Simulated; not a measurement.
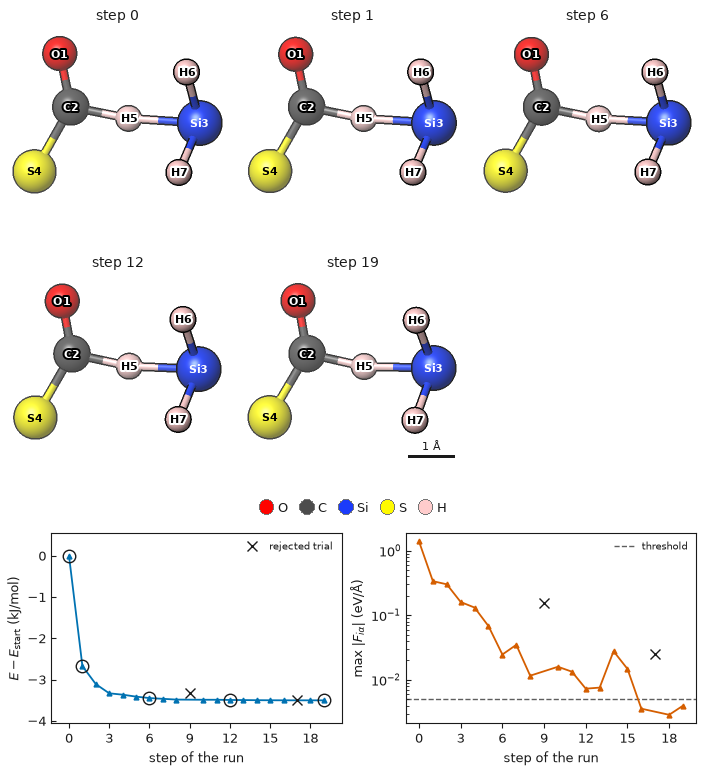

Frames of a relaxation of CH$_{3}$OSSi (charge −1), marked on the history of the run. The picture is a ball-and-stick view, seen at a tilt.



Theory: RKS PBE0-D4/def2-TZVPD.

The input:
```yaml
crystal:
  periodic: [false, false, false]
  atoms:
    - {symbol: O, position_ang: [-1.668935, 0.189330, -0.707514]}
    - {symbol: C, position_ang: [-0.674251, -0.457149, -0.960617]}
    - {symbol: Si, position_ang: [1.489999, 0.546956, 0.837832]}
    - {symbol: S, position_ang: [-0.227017, -1.756922, -1.922601]}
    - {symbol: H, position_ang: [0.396009, 0.028203, -0.378154]}
    - {symbol: H, position_ang: [0.344441, 0.724341, 1.868481]}
    - {symbol: H, position_ang: [1.735240, -0.920332, 1.274607]}
basis:
  gaussian: {orbitals: def2-TZVPD}
total_charge: -1
hamiltonian: {xc: pbe0, dispersion: d4}
relax: {f_tol: 0.005, max_steps: 200}
```

Run as
```bash
dft run in.yaml --threads 2 --pin off --events-out ev --progress --plain --max-ram 4352MiB
```

Q: Describe the path.

A: After 17 accepted moves (19 points after the start) the energy has fallen by 3.50 kJ/mol. Largest force component: 1.4 eV/Å at the start, 0.004 eV/Å at the end. The line search rejected the trial steps at points 9, 17 of the run, counted from 0. The forces were under the threshold at step 16 (counted from 0), but the run went on from there. The largest move after the best rigid fit is that of H6, 0.12 Å. By element the largest moves are H 0.12 Å, S 0.10 Å, O 0.08 Å, Si 0.05 Å, C 0.03 Å. Some distances before and after: Si3–H5 1.716 → 1.693 Å, Si3–H6 1.551 → 1.529 Å, C2–S4 1.678 → 1.657 Å, O1–C2 1.213 → 1.193 Å. Bond angles that change, for instance: C2–H5–Si3 161.2° → 157.2°. Cost: 99 s on 2 threads of Arm Neoverse V2 (shared host). From step 0 to 1: O1 moves most (0.04 Å), energy −2.67 kJ/mol. From step 1 to 6: C2 moves most (0.02 Å), energy −0.77 kJ/mol. From step 6 to 12: H6 moves most (0.05 Å), energy −0.05 kJ/mol. From step 12 to 19: H6 moves most (0.05 Å), energy −0.01 kJ/mol.

| step | E − E(0), kJ/mol | largest force component, eV/Å | note |
| --- | --- | --- | --- |
| 0 | 0.00 | 1.3945 |  |
| 1 | -2.67 | 0.3377 |  |
| 2 | -3.11 | 0.3020 |  |
| 3 | -3.33 | 0.1607 |  |
| 4 | -3.36 | 0.1317 |  |
| 5 | -3.41 | 0.0680 |  |
| 6 | -3.45 | 0.0247 |  |
| 7 | -3.46 | 0.0349 |  |
| 8 | -3.48 | 0.0116 |  |
| 9 | -3.31 | 0.1569 | rejected |
| 10 | -3.49 | 0.0160 |  |
| 11 | -3.49 | 0.0134 |  |
| 12 | -3.49 | 0.0073 |  |
| 13 | -3.49 | 0.0076 |  |
| 14 | -3.50 | 0.0278 |  |
| 15 | -3.50 | 0.0148 |  |
| 16 | -3.50 | 0.0036 |  |
| 17 | -3.50 | 0.0252 | rejected |
| 18 | -3.50 | 0.0029 |  |
| 19 | -3.50 | 0.0040 |  |
